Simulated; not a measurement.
# States layer by layer in K/Ir(111)

The density of states of K/Ir(111), projected onto the atoms of each layer (PBE, 7 × 7 k-points in the plane). Symbols along the top name the layers, the dashed line is the Fermi level. The brightest or darkest 1 % of values share one colour.

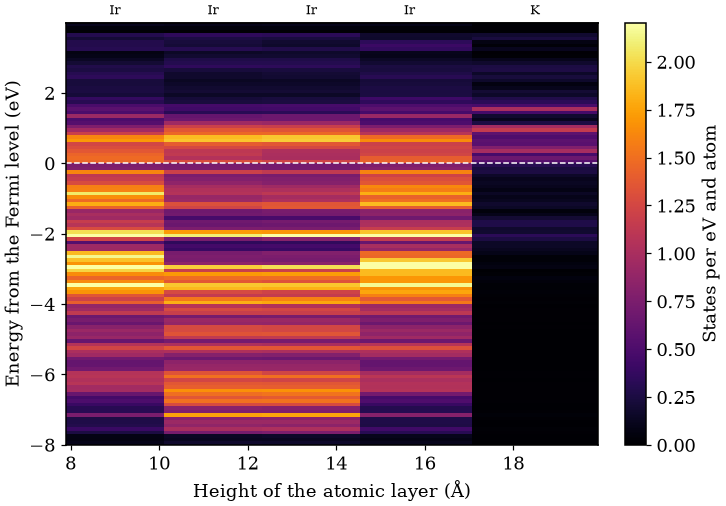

Within 1 eV of the Fermi level the Ir layers at 9.0 and 15.7 Å have the most states, 1.37 per eV and atom, and the K layer at 18.5 Å (one atom a cell, where full layers have four) the fewest, 0.42. There is one K atom to 25.5 Å² of surface. K sits on the upper face alone, at bridge sites; whether it would rather sit elsewhere isn't told here. The lower face is bare. Spin–orbit coupling is left out.

Values given without a source come from calculations.

The run (relaxation of atoms and DOS, PBE, KIr16, 17 atoms, k-mesh 7×7×1, cutoff 420 eV) took 12 min on 4 threads of Arm Neoverse V2, shared host.
